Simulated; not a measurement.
Single-point calculation of In$_{2}$Ga$_{3}$P$_{5}$

- system: In$_{2}$Ga$_{3}$P$_{5}$ (10 atoms in the cell)
- method: DFT, PBE, plane waves, PAW, no spin polarisation

The structure was made by a generator, so it may or may not be a known phase. Figures and captions count atoms from 1; the log counts them from 0 in places.

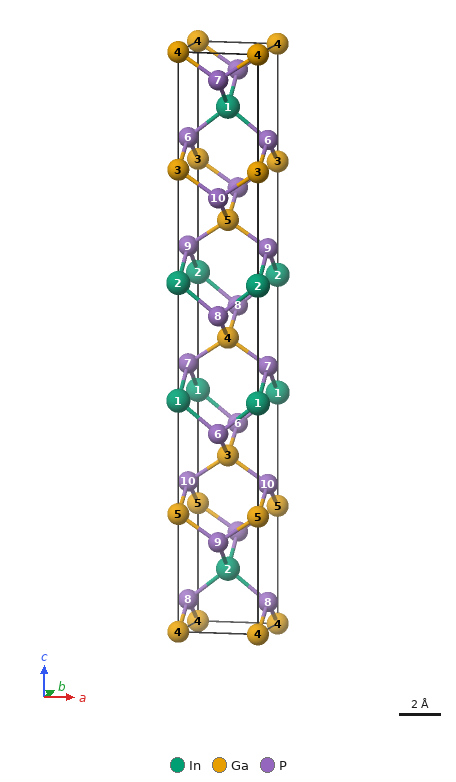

*The structure as given in the input (ball-and-stick view of the cell 2 times as large as that of the calculation, set on its symmetry axes, seen slightly off an axis; atoms are numbered from 1 in the order of the input). An atom can appear more than once, as a periodic image.*

## Key numbers

| quantity | value |
| --- | --- |
| outcome | converged |
| space group (tolerance 0.01 Å) | I-4m2 (119) |
| electrons treated | 90 |
| free energy | −26326.4583 eV |
| Fermi energy | 7.139 eV |
| gap on the k-point mesh | 0.89 eV |
| pressure | 0.00 GPa |
| largest force (length of the vector) | under 0.001 eV/Å |
| hardware | 4 threads of Arm Neoverse V2, 256 GiB of memory available, shared host |
| wall time | 33 s (CPU time 2.2 min) |
| peak memory | 1.1 GiB |

## Notes

Settings chosen away from the usual ones: scf.occupations.method set to methfessel_paxton (from fixed); scf.occupations.width set to 0.15; scf.n_extra_bands set to 2.

## Input
```yaml
crystal:
  lattice:
    - [-2.0051907358, 2.0051907358, 14.3019522093]
    - [2.0051907358, -2.0051907358, 14.3019522093]
    - [2.0051907358, 2.0051907358, -14.3019522093]
  atoms:
    - { symbol: In, position: [0.3984517874, 0.3984517874, 0.0] }
    - { symbol: In, position: [0.6015482126, 0.6015482126, 0.0] }
    - { symbol: Ga, position: [0.7969645038, 0.7969645038, 0.0] }
    - { symbol: Ga, position: [0.0, 0.0, 0.0] }
    - { symbol: Ga, position: [0.2030354962, 0.2030354962, 0.0] }
    - { symbol: P, position: [0.3434466695, 0.8434466695, 0.5] }
    - { symbol: P, position: [0.9534571522, 0.4534571522, 0.5] }
    - { symbol: P, position: [0.5465428478, 0.0465428478, 0.5] }
    - { symbol: P, position: [0.1565533305, 0.6565533305, 0.5] }
    - { symbol: P, position: [0.75, 0.25, 0.5] }
basis:
  ecutwfc: 420
kpoints:
  mp_grid: { grid: [10, 10, 10] }
hamiltonian:
  xc: pbe
scf:
  occupations: { method: methfessel_paxton, width: 0.15 }
  n_extra_bands: 2
output:
  forces: true
  eigenvalues: true
  stress: true
```

Launch command:
```bash
dft run input.yaml --threads 4 --pin off --max-ram 8192MiB --backend cpu --events-out ev --progress --plain --runs-dir out
```

## Output
```
basis.fft_grid_basis auto: the FFT boxes are laid along the combinations [[1, 0, 1], [0, 1, 1], [0, 0, 1]] of the cell's own vectors, 4.010, 4.010 and 14.580 Å long. The dense box has 27×27×100 points. Along the cell's own vectors, as sized, it would have 100×100×100, 13.72 times as many. Of the 8 symmetry operations that the crystal satisfies within crystal.symmetry.tolerance (time reversal apart; of a slab, those that keep its plane) the dense box along the cell's own vectors carries 8, and the one as laid loses 6 of those. basis.fft_grid_basis: typed keeps the cell's own vectors: state it where this run's energies or levels are differenced outside the engine with another run's, or held beside a run that keeps those vectors.
scf.n_extra_bands = 2 over 45 filled bands (N_el = 90.0): the run solves 47 bands
Engine: dft, aarch64-unknown-linux-gnu
Pseudopotentials: kind: paw
Pseudopotential: In, paw, valence charge 13, recommended cutoff 420 eV (normal), In.paw
Pseudopotential: Ga, paw, valence charge 13, recommended cutoff 420 eV (normal), Ga.paw
Pseudopotential: P, paw, valence charge 5, recommended cutoff 420 eV (normal), P.paw
Functional definition: PBE
  parameter kappa = 0.804
  parameter beta = 0.06672455060314922
  exchange = pbe_x(kappa = kappa, mu = beta*pi^2/3)
  correlation = pbe_c(beta = beta)
Crystal: 10 atoms, lattice volume = 230.021 Å³
Basis set: ecut = 420 eV, 4483 PW (Γ), FFT grids on a1+a3, a2+a3, a3, exchange–correlation on 54×54×200 points (8 copies of the dense FFT grid, shifted against one another)
Bands: 47, of which v1, the nominal top of the filled ones, is band 45 counted from 1 (44 counted from 0)
Symmetry: 8 space group operations
Space group: I-4m2 (ITA 119), of the structure as read, at distance tolerance 6.1e-5 Å
k-points: 102 of 1000 (time reversal used)
Non-local potential: In, projectors of the file, l = 0: 2, l = 1: 2, l = 2: 2, l = 3: 2
Non-local potential: Ga, projectors of the file, l = 0: 2, l = 1: 2, l = 2: 3, l = 3: 1
Non-local potential: P, projectors of the file, l = 0: 2, l = 1: 2, l = 2: 2
PAW form: soft (Blöchl's): semilocal exchange-correlation on the pseudo side does not see the compensation charge
PAW one-centre angular grid: In, 590 points (default); XC on 64 Gauss nodes
PAW one-centre angular grid: Ga, 590 points (default); XC on 64 Gauss nodes
PAW one-centre angular grid: P, 110 points (default); XC on 64 Gauss nodes
Initial density: superposition of atomic densities (neutral atoms: chi_scale 0, normalization atom), corrected by the library's trained network
Initial wavefunctions: pseudopotential atomic-orbital guess
Functional: x = pbe(κ = 0.804, μ = 0.2195149727645171), c = pbe(β = 0.06672455060314922)
SCF iter   1: F=—  HF=-26326.467913 eV  |F-HF|=—  |Δ(HF+E_count)|=         —  Δρ=1.39e-3  dr2=9.23e-3  ethr=1.77e-3  ⟨swp⟩=6.7  Hψ=20975  notcnv=0
preconditioner: auto → Resta (q_TF=auto, 2.333 Å⁻¹)  ε∞=4.5  [insulator: Δε(μ)=0.879 eV  Ē_g=12.342 eV  σ=0.150 eV  W_gap=1.00  n_scr=54 (ndim 8)  ℏωp=23.2 eV  f_vac=0.019  D(μ)=-0.00/eV (n_scr^D=0)  ε∞_Penn≈4.5]
SCF iter   2: F=—  HF=-26326.458033 eV  |F-HF|=—  |Δ(HF+E_count)|=   9.88e-3  S|Δr|=    0.00e0  Δρ=8.21e-4  dr2=2.30e-3  ethr=1.03e-5  ⟨swp⟩=2.9  Hψ=11240  notcnv=0
SCF iter   3: F=—  HF=-26326.458087 eV  |F-HF|=—  |Δ(HF+E_count)|=   5.39e-5  S|Δr|=    0.00e0  Δρ=4.09e-4  dr2=4.28e-4  ethr=2.55e-6  ⟨swp⟩=2.0  Hψ=9384  notcnv=0
SCF iter   4: F=—  HF=-26326.458025 eV  |F-HF|=—  |Δ(HF+E_count)|=   6.20e-5  S|Δr|=    0.00e0  Δρ=1.64e-4  dr2=9.35e-5  ethr=4.76e-7  ⟨swp⟩=2.0  Hψ=9375  notcnv=0
SCF iter   5: F=—  HF=-26326.458249 eV  |F-HF|=—  |Δ(HF+E_count)|=   2.24e-4  S|Δr|=    0.00e0  Δρ=5.43e-5  dr2=1.43e-5  ethr=1.04e-7  ⟨swp⟩=2.1  Hψ=7156  notcnv=0
SCF iter   6: F=—  HF=-26326.458267 eV  |F-HF|=—  |Δ(HF+E_count)|=   1.75e-5  S|Δr|=    0.00e0  Δρ=1.87e-5  dr2=1.01e-6  ethr=1.59e-8  ⟨swp⟩=2.0  Hψ=6826  notcnv=0
SCF iter   7: F=—  HF=-26326.458268 eV  |F-HF|=—  |Δ(HF+E_count)|=   1.09e-6  S|Δr|=    0.00e0  Δρ=6.28e-6  dr2=3.42e-7  ethr=1.12e-9  ⟨swp⟩=3.0  Hψ=10121  notcnv=0
SCF iter   8: F=-26326.458268 eV  HF=-26326.458268 eV  |F-HF|=6.91e-9  |Δ(HF+E_count)|=   3.22e-8  S|Δr|=    0.00e0  Δρ=2.03e-6  dr2=9.37e-9  ethr=1.11e-10  ⟨swp⟩=5.4  Hψ=23515  notcnv=0
SCF 1 converged in 8 iterations: F = -26326.458268 eV  dr2 = 9.37e-9
  greatest PAW one-centre occupation: 0.994 electrons in one spin orbital (limit 2), on the Ga atom at site 2 (counted from 0), in its partial waves of l = 2
SCF converged after 8 iterations
Stability not checked: this state was not tested for a lower state beside it, because cold or Methfessel-Paxton smearing, or corrected tetrahedra, fill the levels in a way that the test cannot read (fill_not_monotonic; see scf.lower_state_search)
Free energy (F): -26326.458268 eV
Harris-Foulkes:  -26326.458268 eV  (|F-HF|=6.91e-9)
Internal energy: -26326.458268 eV  (E = F + TS)
E sigma→0 (E₀):  -26326.458268 eV
Entropy (-TS):   0.000001 eV (0.000 meV/atom)
Fermi energy:    7.139499 eV
Step filling:    the computed levels leave a gap of 0.8861 eV = 5.9 smearing widths at the electron count; against every level under it full and every level over it empty, smearing changes F+E_penalty+E_count by +3.15e-5 meV and its σ→0 estimate by -1.21e-4 meV
--- Per-component energies (eV) ---
  E_band       = -310.888741
  E_kinetic    = 1180.326974
  E_local      = -9575.520564  (includes V_loc(G=0)·N_el)
  E_nonlocal   = 2179.521740
  E_hartree    = 4230.916368
  E_xc         = -942.592386
  E_vxc        = -672.927812  (∫ρ·V_xc dr)
  E_paw        = -17126.744849  (= ΣΔE_a)
  E_vpaw       = -1884.117263  (= ΣTr[D̂ρ^β])
  E_aug_tail   = -0.000252  (compensation charges beyond the density's cutoff)
  E_ewald      = -6272.365301
  E_smearing   = 0.000001  (= −TS)
  E_closure    = -0.000000  (closes the sum)
  Σ components = -26326.458268   (vs F -26326.458268, Δ=0.00e0)
--- Forces (eV/Å), atoms counted from 1 ---
  atom   1  In    -0.00000000     0.00000000    -0.00003908
  atom   2  In    -0.00000000     0.00000000     0.00003908
  atom   3  Ga    -0.00000000     0.00000000    -0.00018776
  atom   4  Ga    -0.00000000     0.00000000     0.00000000
  atom   5  Ga    -0.00000000     0.00000000     0.00018776
  atom   6  P      0.00000000     0.00000000     0.00006148
  atom   7  P      0.00000000     0.00000000    -0.00001103
  atom   8  P      0.00000000     0.00000000     0.00001103
  atom   9  P      0.00000000     0.00000000    -0.00006148
  atom  10  P      0.00000000     0.00000000     0.00000000
  max |Σ_I F_I| component: 8.33e-17 eV/Å
--- Stress (GPa, compression-positive) ---
        0.000495       0.000000      -0.000000
        0.000000       0.000495       0.000000
       -0.000000       0.000000       0.001170
  P = ⅓ Tr σ = 0.0007 GPa (0.007 kbar)
--- Band table (eV; the first three rows and the last of 102) ---
  k-point 0: bands = ["-7.9595", "-7.9565", "-7.9101", "-7.8843", "-7.8843", "-7.8792", "-7.8792", "-7.8513", "-7.8513", "-7.8453", "-7.8347", "-7.8190", "-7.8082", "-7.7952", "-7.7847", "-7.6060", "-7.5935", "-7.4384", "-7.4384", "-7.4365", "-7.4365", "-7.3666", "-7.3640", "-7.3438", "-7.3437", "-5.2364", "-4.7416", "-4.4565", "-3.1181", "-3.0733", "1.0216", "1.0507", "3.8037", "3.8305", "4.2005", "4.2005", "4.4149", "4.4149", "5.3107", "5.3107", "5.7815", "5.7815", "6.5200", "6.6717", "6.6717", "7.5578", "8.3315"]
  k-point 1: bands = ["-7.9556", "-7.9523", "-7.9089", "-7.8909", "-7.8870", "-7.8843", "-7.8767", "-7.8552", "-7.8521", "-7.8429", "-7.8313", "-7.8175", "-7.8102", "-7.7961", "-7.7868", "-7.5930", "-7.5818", "-7.4494", "-7.4480", "-7.4427", "-7.4412", "-7.3619", "-7.3592", "-7.3486", "-7.3486", "-5.0804", "-4.5981", "-4.3177", "-3.0449", "-3.0114", "0.9687", "1.0120", "3.2154", "3.2543", "3.9649", "3.9838", "4.2116", "4.2298", "5.0841", "5.0937", "5.5006", "5.8220", "5.9492", "6.2067", "6.3114", "8.6811", "8.9818"]
  k-point 2: bands = ["-7.9498", "-7.9439", "-7.9088", "-7.9072", "-7.9046", "-7.8824", "-7.8683", "-7.8604", "-7.8518", "-7.8378", "-7.8240", "-7.8155", "-7.8146", "-7.7991", "-7.7924", "-7.5638", "-7.5550", "-7.4758", "-7.4742", "-7.4454", "-7.4449", "-7.3623", "-7.3620", "-7.3499", "-7.3475", "-4.6304", "-4.1889", "-3.9259", "-2.8679", "-2.8671", "0.7941", "0.8950", "2.2611", "2.4129", "3.3401", "3.3946", "3.8939", "4.0888", "4.1310", "4.4284", "4.5188", "5.4855", "5.5785", "5.8151", "6.0793", "9.2682", "9.5153"]
  k-point 101: bands = ["-7.9607", "-7.9551", "-7.9103", "-7.8842", "-7.8842", "-7.8793", "-7.8793", "-7.8512", "-7.8512", "-7.8453", "-7.8347", "-7.8190", "-7.8082", "-7.7952", "-7.7847", "-7.6042", "-7.5953", "-7.4385", "-7.4385", "-7.4364", "-7.4364", "-7.3662", "-7.3644", "-7.3438", "-7.3437", "-5.1514", "-4.9946", "-4.0115", "-3.7628", "-2.6587", "0.4244", "2.3099", "2.3379", "4.1374", "4.1374", "4.6018", "4.6018", "5.0015", "5.0015", "5.3419", "5.3741", "6.2541", "6.2541", "6.3613", "6.3613", "8.2199", "8.3381"]
```
